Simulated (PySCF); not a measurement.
C₅H₇F₃O

Input file:

```
{"job": {"kind": "nmr", "xc": "PBE0", "basis": "pcSseg-1"}, "charge": 0, "multiplicity": 1}
F      1.662527    -0.498837    -1.633089
C      1.770995     0.272588    -0.524590
F      2.762531    -0.247969     0.235039
C      0.477613     0.269775     0.251374
C      0.051932    -1.134931     0.709801
O     -1.357762    -1.198449     0.536268
C     -1.852047     0.031532     0.191700
F     -2.155863     0.760667     1.324689
C     -0.735512     0.736472    -0.550524
H      2.075942     1.284084    -0.846334
H      0.618751     0.924397     1.124792
H      0.511356    -1.923270     0.093521
H      0.309442    -1.321795     1.762810
H     -2.790566    -0.104424    -0.367192
H     -0.870840     1.825976    -0.574043
H     -0.684685     0.354421    -1.581416
```

Launched as:

```sh
OMP_NUM_THREADS=1 python probes_run.py task.json out
```

Geometry: PBE0-D3(BJ)/def2-SVP.

Level of theory: PBE0/pcSseg-1, SCF density, gas phase, non-relativistic in PySCF 2.14.0.

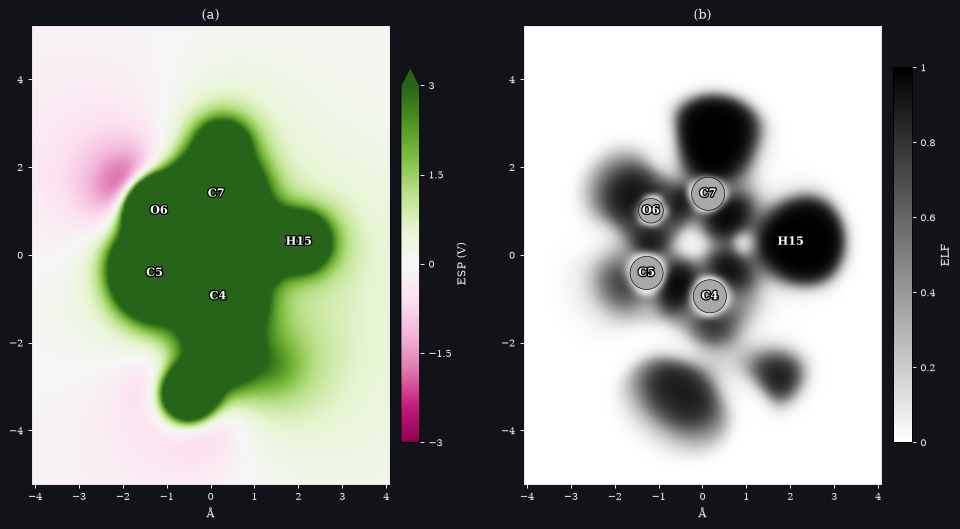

Figure 1. (a) electrostatic potential; (b) electron localisation function on the plane of atoms C4, C5 and O6. Grey discs cover the atomic cores in the ELF map.

Interpret the plot.

Answer. The section cuts through C, O and H sites.
C–O (1.37 Å): the ELF peaks at about 0.90 between the atoms, as expected for a polar covalent bond.
C–C (1.54 Å): the ELF peaks at about 0.95 between the atoms; a covalent bond.
C–O (1.42 Å): the ELF peaks at about 0.90 between the atoms; a polar covalent bond.
The ELF also peaks beside F3 and O6, away from the bonds: lone-pair regions.
In this plane, outside the dense part of the molecule, the potential is most negative (−1.8 V) near O6.

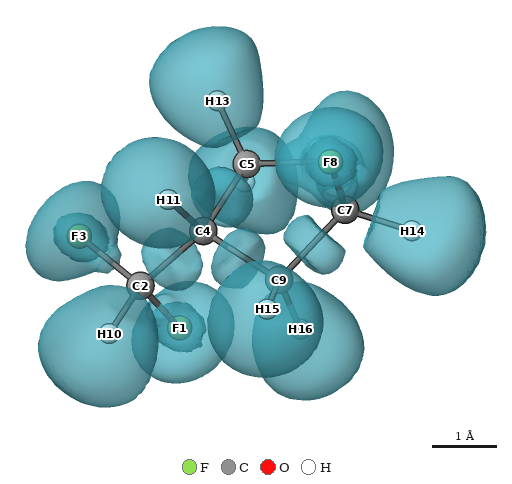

Figure 2. Isosurface of the ELF at 0.75 (cyan), seen at a tilt. Core shells and regions of very low density are left out.

Identify the bonds, lone pairs and shells in this picture.

Answer. The ELF exceeds this value in four regions between bonded C–C atoms (shared pairs), seven regions around hydrogen nuclei, three regions on F in which the atom's valence shell and bonds are merged and one region on O in which the atom's valence shell and bonds are merged. Profiles from the grid: C–F (1.35 Å): the ELF peaks at about 0.80 between the atoms: a shared but strongly polarised pair.

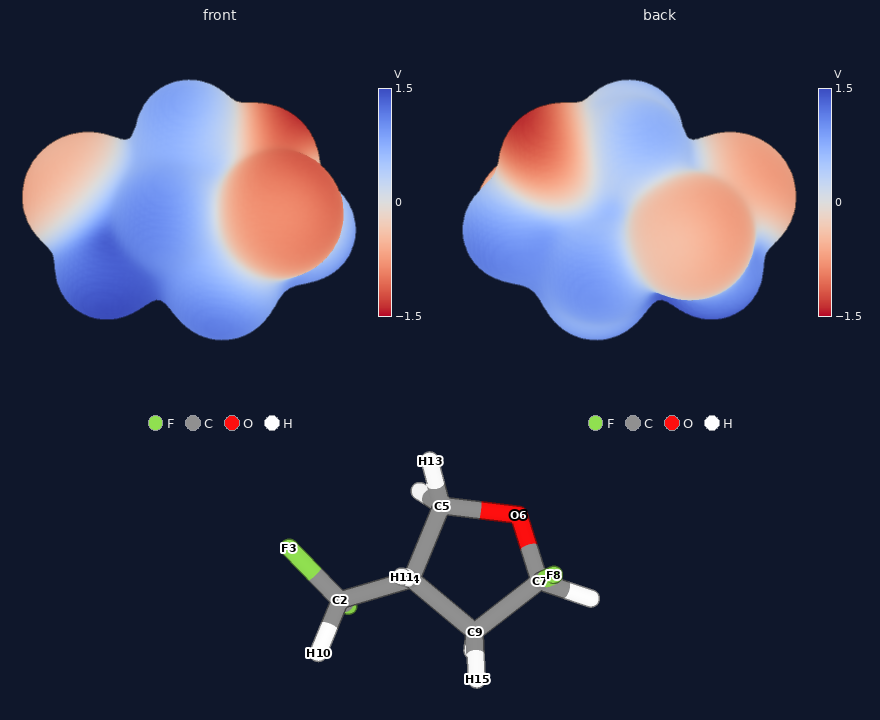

Figure 3. The molecular electrostatic potential painted on the density surface at 0.002 e/bohr³, seen from the front and from behind; the colour scale runs from red (negative) to blue (positive). The bare structure is drawn below in the same view.

Describe the electrostatic potential map.

Answer. The most negative region (about −1.3 V, or −30 kcal/mol for a unit charge) lies over O6, the most positive (about +1.5 V, or +35 kcal/mol for a unit charge) over H10. O6 is a likely acceptor of a hydrogen bond.

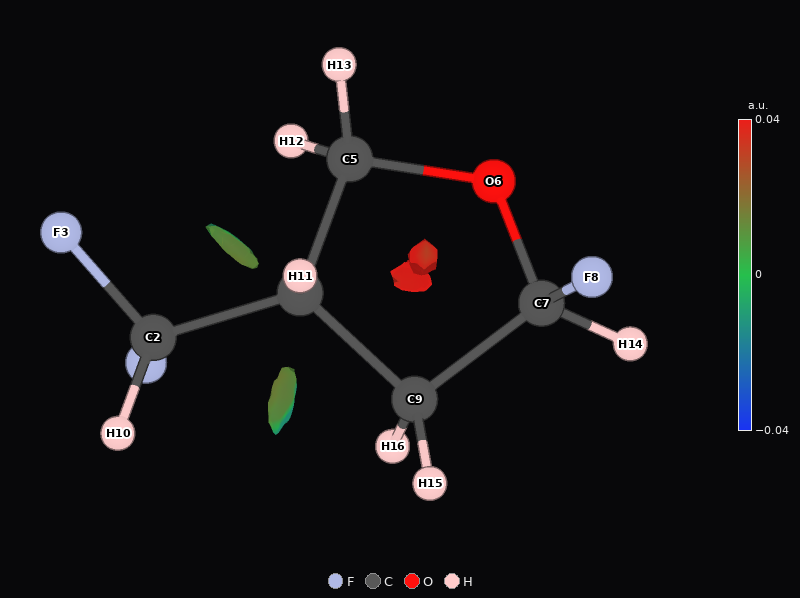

Figure 4. Non-covalent interaction (NCI) plot: the surface where the reduced density gradient is 0.5, for densities under 0.05 a.u., coloured by sign(λ₂)ρ; seen across its widest extent.

What holds or crowds the atoms apart from the covalent bonds?

Answer. Near H16, F1 and C9: mostly steric crowding (olive to red); near H12, F1 and C5: mostly steric crowding (olive to red); inside the ring or cage of C4, C5, O6, C7 and C9: steric crowding (red).

The PBE0/pcSseg-1 NMR shielding run behind this (16 atoms in its input) took 32 s of wall time on one thread of Arm Neoverse V1, with a peak memory of 0.95 GiB. The host was shared, so the time is rough.
